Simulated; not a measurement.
# How well the gap of ZrSe2/ZrSe2 (1T multilayer) can be computed, part 2 of 2

The study climbs from cheap functionals to G0W0 on ZrSe2/ZrSe2 (1T multilayer) and then asks what each convergence step is worth.

Density functionals, hybrids, G0W0, plane waves, PAW. Known limits of the many-body steps: not at the basis limit; coarse mesh for a sheet; no spin-orbit coupling.

So far. Step 3 (LDA bands): The gap is indirect, with the least direct gap 0.79 eV higher. Step 4 (LDA+SOC): The gap by band count is 0.02 eV. The coupling has all but closed it or inverted the bands, so the difference from LDA may be no measure of the shift.

In doubt: masses and optical values from hybrid runs of this build are listed as unsure (step 8), which bears on the screening that GW takes from such a start.

**5. HSE06**

The screened hybrid is the usual rung above semilocal functionals: a quarter of exact exchange, cut off beyond a few ångström.

This step: DFT, HSE06, plane waves, PAW.

Contents of input.yaml:

```yaml
crystal:
  lattice:
    - [3.7124920231, 0.0, 0.0]
    - [-1.8562460115, 3.2151124033, 0.0]
    - [0.0, 0.0, 41.4]
  atoms:
    - { symbol: Zr, position: [0.0, 0.0, 0.4281324749] }
    - { symbol: Se, position: [0.3333333333, 0.6666666667, 0.4661134961] }
    - { symbol: Se, position: [0.6666666667, 0.3333333333, 0.3903370596] }
    - { symbol: Zr, position: [0.0, 0.0, 0.5718675251] }
    - { symbol: Se, position: [0.3333333333, 0.6666666667, 0.6096629404] }
    - { symbol: Se, position: [0.6666666667, 0.3333333333, 0.5338865039] }
  periodic: [true, true, false]
kpoints:
  mp_grid: { grid: [6, 6, 1] }
  band_path:
    path: [[0.0, 0.0, 0.0], [0.5, 0.0, 0.0], [0.3333333333, 0.3333333333, 0.0]]
    npoints: 1
hamiltonian:
  xc: hse06
scf:
  occupations: { method: fixed }
  n_extra_bands: 6
output:
  eigenvalues: true
  write_density: true
  write_potential: true
  elf: true
  volumetric_format: npy
```

Started as:

```bash
> dft run input.yaml --threads 4 --pin off --max-ram 17510MiB --backend cpu --events-out ev --progress --plain --runs-dir out
```

Numbers of over 12 decimals in the logs are rounded to 6 here.

The program printed:

```text
[...]
davidson cushion auto → on  (no smearing: the cushion is to keep the highest requested band from converging to the state above it; pin scf.eigensolver.cushion to override)
Crystal: 6 atoms, lattice volume = 494.154 Å³
Basis set: ecut = 420 eV, 9715 PW (Γ)
Bands: 50, of which v1, the nominal top of the filled ones, is band 44 counted from 1 (43 counted from 0)
Symmetry: 12 space group operations
[...]
k-points: 7 of 36
[...]
k-point 0: bands = [... 40 lower, -6.1129, -6.1129, -5.9569, -5.9569, -4.1826, -4.1826, -4.1581, -4.1581, ... 2 higher]
  k-point 1: bands = [... 40 lower, -7.1757, -6.8711, -6.6774, -6.4632, -4.2538, -4.2465, -3.3181, -3.3017, ... 2 higher]
  k-point 2: bands = [... 40 lower, -7.7848, -7.4017, -7.1645, -7.0766, -4.8363, -4.7323, -2.6011, -2.5231, ... 2 higher]
  k-point 6: bands = [... 40 lower, -8.6314, -8.4030, -8.4030, -8.1893, -3.2526, -3.2034, -2.8020, -2.8020, ... 2 higher]
  the weakly bound empty levels are not read free of the cell's end (exact_exchange)
[key lines of the parts left out:]
Free energy (F): -30263.167430 eV
Fermi energy:    -5.956946 eV
```

Wall time 2.8 min (4 threads of Arm Neoverse V1, shared host); peak memory 8.9 GiB; 11 min of CPU time.

This step gave:

```
gap                             : 0.8827 eV
valence top at                  : Γ
conduction bottom at            : M
least direct gap                : 1.774 eV
ionisation potential (top face) : 5.957 eV
electron affinity (top face)    : 5.074 eV
```

The gap stands +0.71 eV against LDA.

**6. G0W0, 6×6×1 mesh, 242 empty bands, screening to 36 eV**

Now the one-shot GW correction: screening in the RPA, then the self-energy of the levels asked for.

This step: G0W0 on LDA, plane waves, PAW.

Changes to input.yaml since step 5:

```diff
@@ -15,15 +15,11 @@
   mp_grid: { grid: [6, 6, 1] }
-  band_path:
-    path: [[0.0, 0.0, 0.0], [0.5, 0.0, 0.0], [0.3333333333, 0.3333333333, 0.0]]
-    npoints: 1
 hamiltonian:
-  xc: hse06
+  xc: lda
 scf:
   occupations: { method: fixed }
-  n_extra_bands: 6
-output:
-  eigenvalues: true
-  write_density: true
-  write_potential: true
-  elf: true
-  volumetric_format: npy
+gw:
+  n_empty_bands: 242
+  ecut_chi: 36
+  qp_bands: [v2, c2]
+  qp_kpoints: band_edges
+  screening: { model: contour_deformation }
```

The program printed:

```text
[...]
Crystal: 6 atoms, lattice volume = 494.154 Å³
Basis set: ecut = 420 eV, 9715 PW (Γ)
Bands: 53, of which v1, the nominal top of the filled ones, is band 44 counted from 1 (43 counted from 0)
Symmetry: 12 space group operations
[...]
k-points: 7 of 36
[...]
2    45     -5.2660   -10.1280    -4.0121   -14.9861  0.7057    -4.3587    -4.4201  root
     2    46     -5.1547   -10.3662    -3.9804   -15.2046  0.7045    -4.2293    -4.2968  root
     3    43     -6.9232   -17.1130     2.1785   -15.0934  0.6955    -6.7659    -6.7643  root
     3    44     -6.6706   -17.6115     2.1868   -15.5992  0.7051    -6.4976    -6.4961  root
     3    45     -5.4692   -10.2985    -3.7995   -14.9249  0.7073    -4.5880    -4.6422  root
     3    46     -5.3364   -10.5807    -3.7844   -15.2087  0.7061    -4.4297    -4.4929  root
[key lines of the parts left out:]
SCF converged after 9 iterations
Free energy (F): -29695.836354 eV
Fermi energy:    -5.637432 eV
```

It took 1.8 min on 4 threads; peak memory 2.1 GiB; 7 min of CPU time.

This step gave:

- bands summed: 286
- plane waves in the screening matrix: 227
- G0W0 gap on the mesh: 0.6822 eV
- k of the valence top: 0, 0, 0
- k of the conduction bottom: 0, -0.5, 0
- starting gap on the mesh: 0.1683 eV
- least direct G0W0 gap on the computed points: 1.613 eV

The gap on the mesh goes from 0.17 eV to 0.68 eV, a correction of +0.51 eV. Between the two edge states, bare exchange in place of the xc potential would open the gap by 6.01 eV, and correlation takes back 5.50 eV.

**7. G0W0, 6×6×1 mesh, 588 empty bands, screening to 65 eV**

Bands and screening cutoff are moved together, since each hides the error of the other.

Changes to input.yaml since step 6:

```diff
@@ -19,5 +19,6 @@
   occupations: { method: fixed }
+  convergence: { dr2_threshold: 1.0e-10 }
 gw:
-  n_empty_bands: 242
-  ecut_chi: 36
+  n_empty_bands: 588
+  ecut_chi: 65.0
   qp_bands: [v2, c2]
```

The program printed:

```text
[...]
Crystal: 6 atoms, lattice volume = 494.154 Å³
Basis set: ecut = 420 eV, 9715 PW (Γ)
Bands: 53, of which v1, the nominal top of the filled ones, is band 44 counted from 1 (43 counted from 0)
Symmetry: 12 space group operations
[...]
k-points: 7 of 36
[...]
SCF iter   1: F=—  HF=-29695.842466 eV  |F-HF|=—  |Δ(HF+E_count)|=         —  Δρ=2.56e-3  dr2=3.02e-2  ethr=1.77e-3  ⟨swp⟩=5.9  Hψ=1362  notcnv=0  defer=46
[...]
SCF iter  11: F=-29695.836354 eV  HF=-29695.836354 eV  |F-HF|=7.13e-10  |Δ(HF+E_count)|=  3.27e-11  Δρ=5.62e-8  dr2=3.26e-11  ethr=1.00e-12  ⟨swp⟩=20.7  Hψ=1883  notcnv=0
SCF 1 converged in 11 iterations: F = -29695.836354 eV  dr2 = 3.26e-11
[...]
G₀W₀ screening: q 1/7
[... further progress lines ...]
SCF converged after 11 iterations
Free energy (F): -29695.836354 eV
[...]
Internal energy: -29695.836354 eV  (E = F + TS)
E sigma→0 (E₀):  -29695.836354 eV
Fermi energy:    -5.637556 eV
[...]
--- Band table (eV; the first three rows and the last of 7) ---
  k-point 0: bands = [... 40 lower, -5.7850, -5.7850, -5.6376, -5.6376, -4.6842, -4.6842, -4.6614, -4.6614, ... 5 higher]
  k-point 1: bands = [... 40 lower, -6.7749, -6.5323, -6.3598, -6.1211, -4.7426, -4.7244, -3.8701, -3.8408, ... 5 higher]
  k-point 2: bands = [... 40 lower, -7.3191, -6.9492, -6.7314, -6.6583, -5.2662, -5.1549, -3.2720, -3.1998, ... 5 higher]
  k-point 6: bands = [... 40 lower, -8.0487, -7.8456, -7.8456, -7.5993, -3.8723, -3.8371, -3.4486, -3.4486, ... 5 higher]
[...]
0    43     -5.6376   -17.5723     1.3919   -16.1854  0.7094    -5.6326    -5.6326  root
     0    44     -5.6376   -17.5723     1.3919   -16.1854  0.7094    -5.6326    -5.6326  root
     0    45     -4.6842   -10.6585    -4.8590   -16.2638  0.6902    -3.8917    -3.9379  root
     0    46     -4.6842   -10.6585    -4.8590   -16.2638  0.6902    -3.8917    -3.9379  root
     1    43     -6.3598   -16.8406     1.1407   -15.7374  0.7003    -6.3224    -6.3223  root
     1    44     -6.1211   -17.0313     1.5909   -15.4120  0.7010    -6.1496    -6.1495  root
     1    45     -4.7426   -10.4129    -4.6195   -15.7186  0.6918    -4.0192    -4.0563  root
     1    46     -4.7244   -10.5384    -4.5726   -15.8021  0.6930    -3.9954    -4.0333  root
     2    43     -6.7314   -17.2930     1.6732   -15.5638  0.6959    -6.7876    -6.7873  root
     2    44     -6.6583   -17.2246     1.8262   -15.3421  0.6919    -6.7146    -6.7147  root
     2    45     -5.2662   -10.1280    -4.2297   -14.9861  0.7002    -4.6107    -4.6378  root
     2    46     -5.1549   -10.3662    -4.1984   -15.2046  0.6986    -4.4857    -4.5149  root
     3    43     -6.9233   -17.1130     1.9249   -15.0934  0.6883    -7.0187    -7.0180  root
     3    44     -6.6708   -17.6115     1.9102   -15.5992  0.6982    -6.7733    -6.7728  root
     3    45     -5.4693   -10.2985    -4.0165   -14.9249  0.7016    -4.8351    -4.8593  root
     3    46     -5.3366   -10.5807    -4.0022   -15.2087  0.7002    -4.6835    -4.7108  root
```

Wall time 7.9 min (4 threads); peak memory 4.8 GiB.

Numbers from this step:

```yaml
bands_summed: 632
plane_waves_in_the_screening_matrix: 625
q_points_in_the_mesh: 36
g0w0_gap_on_the_mesh: 0.7732 eV
k_of_the_valence_top: 0, 0, 0
k_of_the_conduction_bottom: 0, -0.5, 0
starting_gap_on_the_mesh: 0.1683 eV
z_at_the_valence_top: 0.7094
z_at_the_conduction_bottom: 0.7016
least_direct_g0w0_gap_on_the_computed_points: 1.695 eV
```

Against the run with 6×6×1 mesh, 242 empty bands, screening to 36 eV, the gap moves by +0.09 eV.

Limits: finite bands, cutoff and mesh; coarse mesh for a sheet; no spin-orbit coupling. v1 is the top filled band, c1 the lowest empty one. Levels before and after the correction, in eV, zero at the valence-band top of each column:

|  | conduction bottom | valence top |
| --- | --- | --- |
| Kohn-Sham | 0.17 | 0.00 |
| G0W0 | 0.77 | 0.00 |

```
                   level  occupation  energy (eV)
Kohn-Sham        Γ v2-v1           2        0.000
Kohn-Sham        Γ c1-c2           0        0.953
Kohn-Sham  (0 -0.5 0) v2           2       -1.286
Kohn-Sham  (0 -0.5 0) v1           2       -1.033
Kohn-Sham  (0 -0.5 0) c1           0        0.168
Kohn-Sham  (0 -0.5 0) c2           0        0.301
     G0W0        Γ v2-v1           2        0.000
     G0W0        Γ c1-c2           0        1.695
     G0W0  (0 -0.5 0) v2           2       -1.385
     G0W0  (0 -0.5 0) v1           2       -1.140
     G0W0  (0 -0.5 0) c1           0        0.773
     G0W0  (0 -0.5 0) c2           0        0.922
```

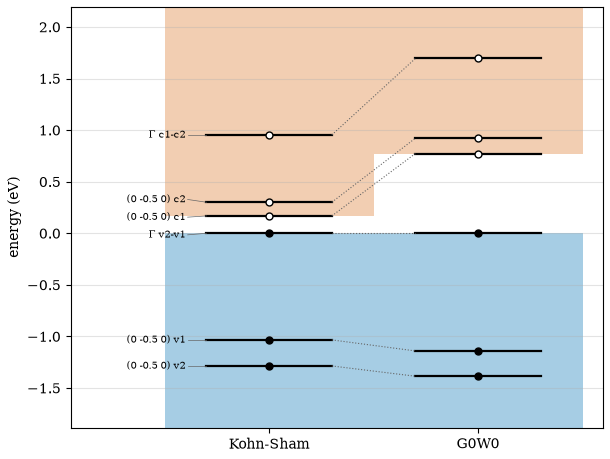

Levels before and after the correction. Shaded: valence and conduction bands. Filled marks are occupied levels, open marks empty ones.

The parts of the quasiparticle energy at the two band edges (eV; QP = start + Σx + Σc − Vxc):

```csv
run,edge,start,Σx,Σc,Vxc,Z,QP
286 bands,valence top,-5.64,-17.57,1.70,-16.19,0.72,-5.32
286 bands,conduction bottom,-5.47,-10.30,-3.80,-14.92,0.71,-4.64
632 bands,valence top,-5.64,-17.57,1.39,-16.19,0.71,-5.63
632 bands,conduction bottom,-5.47,-10.30,-4.02,-14.92,0.70,-4.86
```

**8. G0W0@HSE06, 6×6×1 mesh, 273 empty bands, screening to 39 eV**

One-shot GW remembers its start. Another functional's orbitals and levels show by how much. Bands and cutoff are not those of the step before, so part of the change comes from them.

This step: G0W0 on HSE06, plane waves, PAW.

Changes to input.yaml since step 7:

```diff
@@ -16,9 +16,8 @@
 hamiltonian:
-  xc: lda
+  xc: hse06
 scf:
   occupations: { method: fixed }
-  convergence: { dr2_threshold: 1.0e-10 }
 gw:
-  n_empty_bands: 588
-  ecut_chi: 65.0
+  n_empty_bands: 273
+  ecut_chi: 39
   qp_bands: [v2, c2]
```

The program printed:

```text
[...]
Crystal: 6 atoms, lattice volume = 494.154 Å³
Basis set: ecut = 420 eV, 9715 PW (Γ)
Bands: 53, of which v1, the nominal top of the filled ones, is band 44 counted from 1 (43 counted from 0)
Symmetry: 12 space group operations
[...]
k-points: 7 of 36
[...]
SCF iter   1: F=—  HF=-30251.897922 eV  |F-HF|=—  |Δ(HF+E_count)|=         —  Δρ=1.09e-3  dr2=3.93e-2  ethr=1.77e-3  ⟨swp⟩=7.7  Hψ=1582  notcnv=0
[...]
1    45     -4.2537    -9.9616    -4.0520   -14.5811  0.7502    -3.6760    -3.6863  root
     1    46     -4.2464   -10.0451    -4.0138   -14.6378  0.7513    -3.6569    -3.6675  root
[...]
3    43     -7.3918   -17.2253     2.0723   -15.3916  0.7500    -7.1549    -7.1532  root
     3    44     -7.1508   -17.6457     2.0718   -15.8275  0.7573    -6.8987    -6.8972  root
     3    45     -5.0742    -9.7338    -3.6043   -13.8682  0.7591    -4.5363    -4.5441  root
     3    46     -4.9472    -9.9861    -3.5695   -14.1137  0.7584    -4.3801    -4.3891  root
[key lines of the parts left out:]
Free energy (F): -30263.167430 eV
Fermi energy:    -5.956846 eV
```

Run time: 12 min. Hardware: 4 threads; peak memory 9.9 GiB; 44 min of CPU time.

This step gave:

| Quantity | Value |
| --- | --- |
| bands summed | 317 |
| plane waves in the screening matrix | 241 |
| G0W0 gap on the mesh | 1.101 eV |
| k of the valence top | 0, 0, 0 |
| k of the conduction bottom | 0, -0.5, 0 |
| starting gap on the mesh | 0.8827 eV |
| least direct G0W0 gap on the computed points | 2.070 eV |

Against the run with 6×6×1 mesh, 588 empty bands, screening to 65 eV on LDA, the gap moves by +0.33 eV, while the start moved by +0.71 eV.

**9. The ladder**

Times are wall times on 4 threads of Arm Neoverse V1, shared host, good to a factor of about two. G0W0 rows are gaps on the mesh, lowered by the amount that the mesh misses the start's edges, a rough step that assumes the same correction there.

```csv
level,gap (eV),least direct gap (eV),time
LDA,0.17,0.95,7.8 s
LDA+SOC,0.02,0.80,42 s
HSE06,0.88,1.77,2.8 min
G0W0@LDA (242 empty bands),0.68,-,1.8 min
G0W0@LDA (588 empty bands),0.77,-,7.9 min
G0W0@HSE06 (273 empty bands),1.10,-,12 min
```

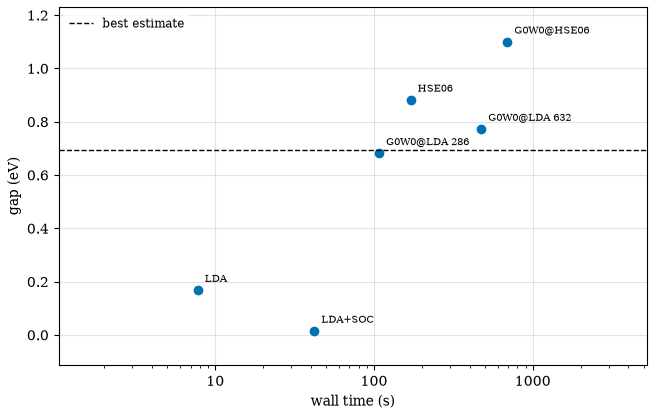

Result against wall time.

**10. Adding up the best estimate**

| term | eV | running total (eV) |
| --- | --- | --- |
| G0W0 on the mesh, top rung | 0.773 | 0.773 |
| to the limit, by a line in one over the bands through the two top rungs | +0.075 | 0.849 |
| spin-orbit change, from LDA | −0.153 | 0.695 |

**11. Summary of results**

```
LDA gap                                        : 0.17 eV, indirect
HSE06                                          : 0.88 eV
G0W0, top rung on the mesh                     : 0.77 eV
best estimate, G0W0@LDA with spin-orbit change : 0.70 eV
GW settings of the top rung                    : 6×6×1 mesh, 588 empty bands, screening to 65 eV
known limits                                   : one-shot GW, static lattice; one k mesh, untested; coarse mesh for a sheet
```

The best estimate for G0W0@LDA is 0.70 eV, indirect by LDA+SOC, against 0.02 eV at the start (both with spin-orbit coupling). The limit rests on the two highest rungs, unchecked by another pair. Among the functionals HSE06 comes nearest: +0.03 eV from the estimate without its spin-orbit term (0.85 eV). All runs took 25 min, 84 % of it in G0W0. The mesh in the plane is coarse for a sheet; gap and any exciton binding can still move on denser ones.

[Paths, hosts, dates, memory and timing lines, banners, echoed tables and standing remarks are left out of the program output.]

[Logs are printed without paths, hosts, clocks, repeated set-up lines and the standing remarks that a program may print on its own settings, such as how far it seeks lower states.]

[Runs of the session that timed out or met a known fault of the program may be left out.]

[Cells called generated may have been cut or substituted from an entry of the Crystallography Open Database or the Materials Project.]

[Hosts, paths, dates, database ids (printed as entryN), source tags and the programs' standing remarks are cut or masked in the printed files.]
